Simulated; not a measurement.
# Cs2TcBr6 (started from the K2PtCl6 type) (Fm-3m): Hubbard U and Hund's J by constrained RPA, part 2 of 3

How strongly is the local Coulomb interaction screened in Cs2TcBr6 (started from the K2PtCl6 type) (Fm-3m)?

Non-magnetic LDA, then constrained RPA, plane waves, PAW.

So far. Step 3 (Constrained RPA: Tc t2g, bands v2 to c1, 2×2×2 mesh …): On the Tc t2g shell, screening brings the on-site interaction from 10.4 eV down to U = 2.44 eV.

The structure was built from a prototype and need not be the compound's stable phase.

## 4. Constrained RPA: Tc d, bands v2 to c3, 2×2×2 mesh, medium accuracy

Level of this step: constrained RPA on LDA, plane waves, PAW.

The input, input.yaml:

```yaml
crystal:
  lattice:
    - [5.09259338, 0.0, 5.09259338]
    - [5.09259338, 5.09259338, 0.0]
    - [0.0, 5.09259338, 5.09259338]
  atoms:
    - { symbol: Cs, position: [0.25, 0.25, 0.25] }
    - { symbol: Cs, position: [0.75, 0.75, 0.75] }
    - { symbol: Tc, position: [0.0, 0.0, 0.0] }
    - { symbol: Br, position: [0.2430326416, 0.2430326416, 0.7569673584] }
    - { symbol: Br, position: [0.7569673584, 0.7569673584, 0.2430326416] }
    - { symbol: Br, position: [0.2430326416, 0.7569673584, 0.2430326416] }
    - { symbol: Br, position: [0.7569673584, 0.2430326416, 0.7569673584] }
    - { symbol: Br, position: [0.7569673584, 0.2430326416, 0.2430326416] }
    - { symbol: Br, position: [0.2430326416, 0.7569673584, 0.7569673584] }
kpoints:
  mp_grid: { grid: [4, 4, 4] }
hamiltonian:
  xc: lda
scf:
  occupations: { method: gaussian, width: 0.08 }
  n_extra_bands: 19
  max_iter: 150
  lower_state_search: "off"
output:
  crpa:
    kmesh: [2, 2, 2]
    target_bands: [v2, c3]
    projections: [{ species: Tc, l: d, shell: 4 }]
  local_orbitals:
    kmesh: [4, 4, 4]
    orbitals: [{ species: Tc, l: d, shell: 4 }]
    window: { bands: [v2, c3] }
    seedname: lo
```

Launch:

```bash
$ dft run input.yaml --threads 4 --pin off --max-ram 14745MiB --backend cpu --events-out ev --progress --plain --runs-dir out
```

Numbers of over 12 decimals in the logs are rounded to 6 here.

The program printed:

```text
[...]
Crystal: 9 atoms, lattice volume = 264.148 Å³
Basis set: ecut = 500 eV, 6735 PW (Γ)
Bands: 57, of which v1, the nominal top of the filled ones, is band 38 counted from 1 (37 counted from 0)
Symmetry: 48 space group operations
[...]
k-points: 8 of 64
[...]
SCF iter   1: F=—  HF=-32468.696083 eV  |F-HF|=—  |Δ(HF+E_count)|=         —  Δρ=7.23e-2  dr2=3.74e1  ethr=3.10e-3  ⟨swp⟩=8.1  Hψ=2342  notcnv=0  defer=37
[...]
SCF iter  10: F=-32463.550172 eV  HF=-32463.550172 eV  |F-HF|=1.73e-8  |Δ(HF+E_count)|=   2.59e-8  Δρ=2.13e-6  dr2=4.01e-8  ethr=1.33e-10  ⟨swp⟩=16.4  Hψ=2573  notcnv=0
SCF 1 converged in 10 iterations: F = -32463.550172 eV  dr2 = 4.01e-8
[...]
cRPA screening: q 1/8
cRPA screening: q 2/8
cRPA screening: q 6/8 (q-point 4)
SCF converged after 10 iterations
Free energy (F): -32463.550172 eV
[...]
Internal energy: -32463.508935 eV  (E = F + TS)
E sigma→0 (E₀):  -32463.529553 eV
Entropy (-TS):   -0.041237 eV (-4.582 meV/atom)
Fermi energy:    5.522895 eV
[...]
--- Band table (eV; the first three rows and the last of 8) ---
  k-point 0: bands = [... 34 lower, 4.5603, 4.5603, 5.2956, 5.2956, 5.2956, 8.4336, 8.4336, 9.6223, ... 15 higher]
  k-point 1: bands = [... 34 lower, 4.3064, 4.3947, 5.3498, 5.4377, 5.4377, 8.1853, 8.1853, 10.1629, ... 15 higher]
  k-point 2: bands = [... 34 lower, 4.2390, 4.2390, 5.3566, 5.5197, 5.5197, 8.0083, 8.0083, 11.1092, ... 15 higher]
  k-point 7: bands = [... 34 lower, 4.1082, 4.1082, 5.4969, 5.4969, 5.7899, 7.4493, 8.1038, 11.8219, ... 15 higher]
[...]
χ-basis size per q: N_G = 941..960
[...]
Site 2, 4D, 5 of 5 d orbitals (Wannier functions 1, 2, 3, 4, 5; wannier90's mr 1, 2, 3, 4, 5):
      screened: U = 2.3785 eV, U' = 1.9020 eV, J = 0.2023 eV
      screened d-shell averages: U_bar = F0 = 1.9973 eV, J_bar = 0.2976 eV
      screened, to within: U = 7.0e-3 eV, U' = 7.0e-3 eV, J = 7.2e-4 eV
      screened d-shell averages, to within: U_bar = 5.5e-3 eV, J_bar = 1.1e-3 eV
      bare: V = 9.8728 eV, V' = 9.1311 eV, J = 0.2941 eV
      bare d-shell averages: V_bar = F0 = 9.2795 eV, J_bar = 0.4424 eV
[...]
```

The job ended after 82 s (4 threads of Arm Neoverse V1, shared host; peak memory 1.4 GiB; 5.2 min of CPU time).

Numbers from this step:

```yaml
u: 2.378 eV
u_prime_inter_orbital: 1.902 eV
j: 0.2023 eV
bare_v: 9.873 eV
bare_j: 0.2941 eV
stated_bound_on_u: 0.006906 eV
u_over_bare_v: 0.2409
electrons_in_the_window: 3.000
head_of_the_constrained_inverse_dielectric_matrix: 0.1930
least_eigenvalue_of_the_projection_s_overlap: 0.4717
target_functions: 5
bands_in_the_sums: 82
r_m_s_miss_of_the_model_bands: 0.003803 eV
width_of_the_target_bands: 3.340 eV
weight_of_the_projected_orbitals_in_the_window: 0.5989
```

On the Tc d shell, screening brings the on-site interaction from 9.9 eV down to U = 2.38 eV.

Kanamori averages over each shell's functions. Crpa shells, by row:

```tsv
site	element	shell	orbitals	U (eV)	U' (eV)	J (eV)	bare V (eV)	bare V' (eV)	bare J (eV)	bound on U (eV)
3	Tc	4D	5	2.378	1.902	0.2023	9.873	9.131	0.2941	0.006906
```

Density-density elements U_iijj, eV. U matrix, by row:

```tsv
orbital	Tc3 dz2	Tc3 dxz	Tc3 dyz	Tc3 dx2-y2	Tc3 dxy
Tc3 dz2	2.24	1.972	1.972	1.743	1.791
Tc3 dxz	1.972	2.471	1.935	1.852	1.935
Tc3 dyz	1.972	1.935	2.471	1.852	1.935
Tc3 dx2-y2	1.743	1.852	1.852	2.24	2.033
Tc3 dxy	1.791	1.935	1.935	2.033	2.471
```

Exchange elements U_ijji, eV. J matrix, by row:

```tsv
orbital	Tc3 dz2	Tc3 dxz	Tc3 dyz	Tc3 dx2-y2	Tc3 dxy
Tc3 dz2	-	0.163	0.163	0.249	0.214
Tc3 dxz	0.163	-	0.232	0.197	0.232
Tc3 dyz	0.163	0.232	-	0.197	0.232
Tc3 dx2-y2	0.249	0.197	0.197	-	0.145
Tc3 dxy	0.214	0.232	0.232	0.145	-
```

Projected local orbitals of the target window. The electronic bands at the labelled points (eV, zero at the Fermi level; # counts the bands kept):

```tsv
point	#1	#2	#3	#4	#5
Γ	-0.23	-0.23	-0.23	2.91	2.91
X	-0.43	0.27	0.27	1.57	2.90
U	-0.23	0.18	0.21	1.86	2.68
jump to K	-0.23	0.18	0.21	1.86	2.68
Γ	-0.23	-0.23	-0.23	2.91	2.91
L	-0.17	0.00	0.00	2.49	2.49
W	-0.03	-0.03	0.27	1.93	2.58
X	-0.43	0.27	0.27	1.57	2.90
```

The same for Kohn-Sham, solved directly:

```tsv
point	#1	#2	#3	#4	#5
Γ	-0.23	-0.23	-0.23	2.91	2.91
X	-0.43	0.27	0.27	1.57	2.90
U	-0.23	0.17	0.21	1.86	2.68
K	-0.23	0.17	0.21	1.86	2.68
Γ	-0.23	-0.23	-0.23	2.91	2.91
L	-0.17	0.00	0.00	2.49	2.49
W	-0.03	-0.03	0.27	1.93	2.58
X	-0.43	0.27	0.27	1.57	2.90
```

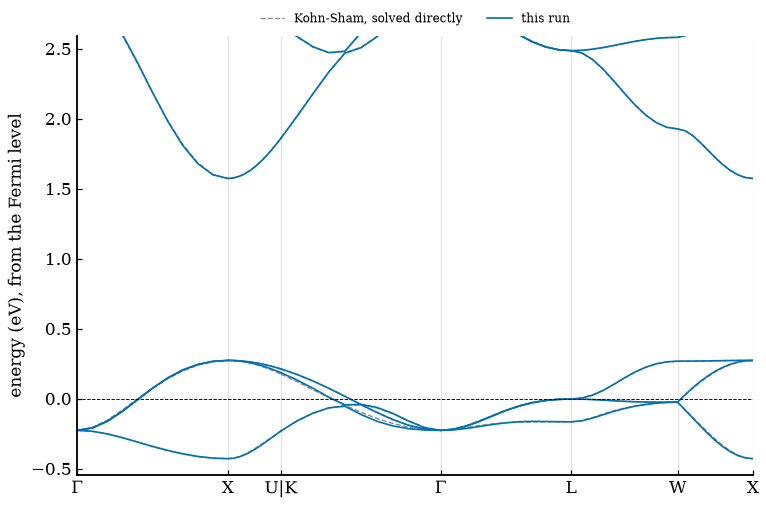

Electronic bands along the path; dashed: Kohn-Sham, solved directly.

Onsite levels, by row:

```tsv
orbital	level less Fermi level (eV)
Tc3 dz2	2.417
Tc3 dxz	-0.0089
Tc3 dyz	-0.0089
Tc3 dx2-y2	2.417
Tc3 dxy	-0.0089
```

Largest distinct elements between sites. Hoppings, by row:

```tsv
from	to	cell	distance (Å)	t (eV)
Tc3 dx2-y2	Tc3 dx2-y2	0 1 0	7.202	0.1244
Tc3 dz2	Tc3 dz2	-1 1 0	7.202	0.0821
Tc3 dxz	Tc3 dxz	0 -1 1	7.202	-0.0755
Tc3 dx2-y2	Tc3 dz2	1 -1 0	7.202	0.0733
Tc3 dz2	Tc3 dz2	1 0 -1	7.202	-0.0448
Tc3 dz2	Tc3 dxy	0 -1 0	7.202	-0.0374
Tc3 dx2-y2	Tc3 dxz	-1 0 0	7.202	0.0324
Tc3 dz2	Tc3 dxz	-1 0 0	7.202	0.0187
Tc3 dxy	Tc3 dxy	0 1 -1	7.202	0.0122
Tc3 dxz	Tc3 dxy	-1 1 0	7.202	-0.0113
Tc3 dz2	Tc3 dz2	-1 1 -1	10.19	-0.0091
Tc3 dyz	Tc3 dyz	2 -2 0	14.4	-0.0079
```

## 5. Constrained RPA: Tc t2g + anion p, bands v20 to c1, 2×2×2 mesh, medium accuracy

input.yaml, as its differences from that of step 4:

```diff
@@ -27,8 +27,12 @@
     kmesh: [2, 2, 2]
-    target_bands: [v2, c3]
-    projections: [{ species: Tc, l: d, shell: 4 }]
+    target_bands: [v20, c1]
+    projections:
+      - { species: Tc, l: d, shell: 4, orbitals: [dxz, dyz, dxy] }
+      - { species: Br, l: p, shell: 4 }
   local_orbitals:
     kmesh: [4, 4, 4]
-    orbitals: [{ species: Tc, l: d, shell: 4 }]
-    window: { bands: [v2, c3] }
+    orbitals:
+      - { species: Tc, l: d, shell: 4, orbitals: [dxz, dyz, dxy] }
+      - { species: Br, l: p, shell: 4 }
+    window: { bands: [v20, c1] }
     seedname: lo
```

The program printed:

```text
[...]
Crystal: 9 atoms, lattice volume = 264.148 Å³
Basis set: ecut = 500 eV, 6735 PW (Γ)
Bands: 57, of which v1, the nominal top of the filled ones, is band 38 counted from 1 (37 counted from 0)
Symmetry: 48 space group operations
[...]
k-points: 8 of 64
[...]
SCF iter   1: F=—  HF=-32468.696083 eV  |F-HF|=—  |Δ(HF+E_count)|=         —  Δρ=7.23e-2  dr2=3.74e1  ethr=3.10e-3  ⟨swp⟩=8.1  Hψ=2342  notcnv=0  defer=37
[...]
SCF iter  10: F=-32463.550172 eV  HF=-32463.550172 eV  |F-HF|=1.73e-8  |Δ(HF+E_count)|=   2.59e-8  Δρ=2.13e-6  dr2=4.01e-8  ethr=1.33e-10  ⟨swp⟩=16.4  Hψ=2573  notcnv=0
SCF 1 converged in 10 iterations: F = -32463.550172 eV  dr2 = 4.01e-8
[...]
cRPA screening: q 1/8
cRPA screening: q 2/8
cRPA screening: q 5/8 (q-point 4)
cRPA screening: q 8/8
SCF converged after 10 iterations
Free energy (F): -32463.550172 eV
[...]
Internal energy: -32463.508935 eV  (E = F + TS)
E sigma→0 (E₀):  -32463.529553 eV
Entropy (-TS):   -0.041237 eV (-4.582 meV/atom)
Fermi energy:    5.522895 eV
[...]
--- Band table (eV; the first three rows and the last of 8) ---
  k-point 0: bands = [... 34 lower, 4.5603, 4.5603, 5.2956, 5.2956, 5.2956, 8.4336, 8.4336, 9.6223, ... 15 higher]
  k-point 1: bands = [... 34 lower, 4.3064, 4.3947, 5.3498, 5.4377, 5.4377, 8.1853, 8.1853, 10.1629, ... 15 higher]
  k-point 2: bands = [... 34 lower, 4.2390, 4.2390, 5.3566, 5.5197, 5.5197, 8.0083, 8.0083, 11.1092, ... 15 higher]
  k-point 7: bands = [... 34 lower, 4.1082, 4.1082, 5.4969, 5.4969, 5.7899, 7.4493, 8.1038, 11.8219, ... 15 higher]
[...]
χ-basis size per q: N_G = 941..960
[...]
Each shell's averages of U are screened by what lies outside the whole window alone: parameters of one model of all the shells.
    Site 2, 4D, 3 of 5 d orbitals (Wannier functions 1, 2, 3; wannier90's mr 2, 3, 5):
      screened: U = 4.1326 eV, U' = 3.2542 eV, J = 0.4231 eV
      screened, to within: U = 7.6e-3 eV, U' = 7.6e-3 eV, J = 6.9e-4 eV
      bare: V = 14.5501 eV, V' = 13.3650 eV, J = 0.5821 eV
    Site 3, 4P, 3 of 3 p orbitals (Wannier functions 4, 5, 6; wannier90's mr 1, 2, 3):
      screened: U = 4.3954 eV, U' = 3.4829 eV, J = 0.3997 eV
      screened, to within: U = 6.7e-3 eV, U' = 6.7e-3 eV, J = 7.9e-4 eV
      bare: V = 11.7157 eV, V' = 10.2869 eV, J = 0.6157 eV
    Site 4, 4P, 3 of 3 p orbitals (Wannier functions 7, 8, 9; wannier90's mr 1, 2, 3):
      screened: U = 4.3954 eV, U' = 3.4829 eV, J = 0.3997 eV
      screened, to within: U = 6.7e-3 eV, U' = 6.7e-3 eV, J = 7.9e-4 eV
      bare: V = 11.7157 eV, V' = 10.2869 eV, J = 0.6157 eV
    Site 5, 4P, 3 of 3 p orbitals (Wannier functions 10, 11, 12; wannier90's mr 1, 2, 3):
      screened: U = 4.3954 eV, U' = 3.4829 eV, J = 0.3997 eV
      screened, to within: U = 6.7e-3 eV, U' = 6.7e-3 eV, J = 7.9e-4 eV
      bare: V = 11.7157 eV, V' = 10.2869 eV, J = 0.6157 eV
    Site 6, 4P, 3 of 3 p orbitals (Wannier functions 13, 14, 15; wannier90's mr 1, 2, 3):
      screened: U = 4.3954 eV, U' = 3.4829 eV, J = 0.3997 eV
      screened, to within: U = 6.7e-3 eV, U' = 6.7e-3 eV, J = 7.9e-4 eV
      bare: V = 11.7157 eV, V' = 10.2869 eV, J = 0.6157 eV
    Site 7, 4P, 3 of 3 p orbitals (Wannier functions 16, 17, 18; wannier90's mr 1, 2, 3):
      screened: U = 4.3954 eV, U' = 3.4829 eV, J = 0.3997 eV
      screened, to within: U = 6.7e-3 eV, U' = 6.7e-3 eV, J = 7.9e-4 eV
      bare: V = 11.7157 eV, V' = 10.2869 eV, J = 0.6157 eV
    Site 8, 4P, 3 of 3 p orbitals (Wannier functions 19, 20, 21; wannier90's mr 1, 2, 3):
      screened: U = 4.3954 eV, U' = 3.4829 eV, J = 0.3997 eV
      screened, to within: U = 6.7e-3 eV, U' = 6.7e-3 eV, J = 7.9e-4 eV
      bare: V = 11.7157 eV, V' = 10.2869 eV, J = 0.6157 eV
[...]
```

It took 3.8 min on 4 threads; peak memory 2.2 GiB.

Numbers from this step:

```
U                                                 : 4.133 eV
U prime (inter-orbital)                           : 3.254 eV
J                                                 : 0.4231 eV
bare V                                            : 14.55 eV
bare J                                            : 0.5821 eV
stated bound on U                                 : 0.007560 eV
U over bare V                                     : 0.2840
electrons in the window                           : 39
head of the constrained inverse dielectric matrix : 0.2561
least eigenvalue of the projection's overlap      : 0.5158
target functions                                  : 21
bands in the sums                                 : 78
r.m.s. miss of the model bands                    : 4.96e-4 eV
width of the target bands                         : 5.684 eV
weight of the projected orbitals in the window    : 0.9482
```

On the Tc t2g shell, screening brings the on-site interaction from 14.6 eV down to U = 4.13 eV.

Kanamori averages over each shell's functions. Crpa shells, by row:

```tsv
site	element	shell	orbitals	U (eV)	U' (eV)	J (eV)	bare V (eV)	bare V' (eV)	bare J (eV)	bound on U (eV)
3	Tc	4D	3	4.133	3.254	0.4231	14.55	13.37	0.5821	0.00756
4	Br	4P	3	4.395	3.483	0.3997	11.72	10.29	0.6157	0.006667
5	Br	4P	3	4.395	3.483	0.3997	11.72	10.29	0.6157	0.006667
6	Br	4P	3	4.395	3.483	0.3997	11.72	10.29	0.6157	0.006667
7	Br	4P	3	4.395	3.483	0.3997	11.72	10.29	0.6157	0.006667
8	Br	4P	3	4.395	3.483	0.3997	11.72	10.29	0.6157	0.006667
9	Br	4P	3	4.395	3.483	0.3997	11.72	10.29	0.6157	0.006667
```

Projected local orbitals of the target window. Electronic bands along the path, in eV, zero at the Fermi level; # counts the bands kept:

```tsv
point	#17	#18	#19	#20	#21
Γ	-0.96	-0.96	-0.23	-0.23	-0.23
X	-1.56	-1.00	-0.43	0.27	0.27
U	-1.50	-1.19	-0.23	0.18	0.21
jump to K	-1.50	-1.19	-0.23	0.18	0.21
Γ	-0.96	-0.96	-0.23	-0.23	-0.23
L	-1.28	-1.28	-0.17	0.00	0.00
W	-1.41	-1.41	-0.03	-0.03	0.27
X	-1.56	-1.00	-0.43	0.27	0.27
```

The same for Kohn-Sham, solved directly:

```tsv
point	#17	#18	#19	#20	#21
Γ	-0.96	-0.96	-0.23	-0.23	-0.23
X	-1.56	-1.00	-0.43	0.27	0.27
U	-1.50	-1.19	-0.23	0.17	0.21
K	-1.50	-1.19	-0.23	0.17	0.21
Γ	-0.96	-0.96	-0.23	-0.23	-0.23
L	-1.28	-1.28	-0.17	0.00	0.00
W	-1.41	-1.41	-0.03	-0.03	0.27
X	-1.56	-1.00	-0.43	0.27	0.27
```

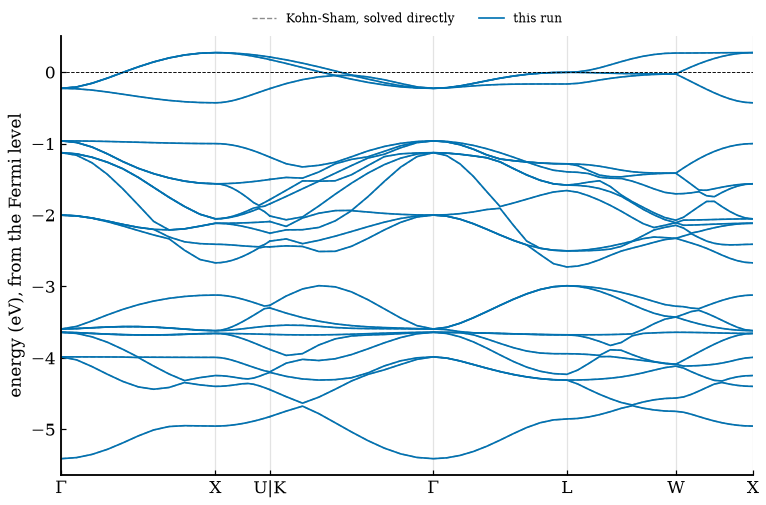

Electronic bands along the path; dashed: Kohn-Sham, solved directly.

(Continued in part 3 of 3.)

[Paths, hosts, dates, memory and timing lines, banners, echoed tables and standing remarks are left out of the program output.]

[Logs are printed without paths, hosts, clocks, repeated set-up lines and the standing remarks that a program may print on its own settings, such as how far it seeks lower states.]

[Runs of the session that timed out or met a known fault of the program may be left out.]

[Hosts, paths, dates, database ids (printed as entryN), source tags and the programs' standing remarks are cut or masked in the printed files.]
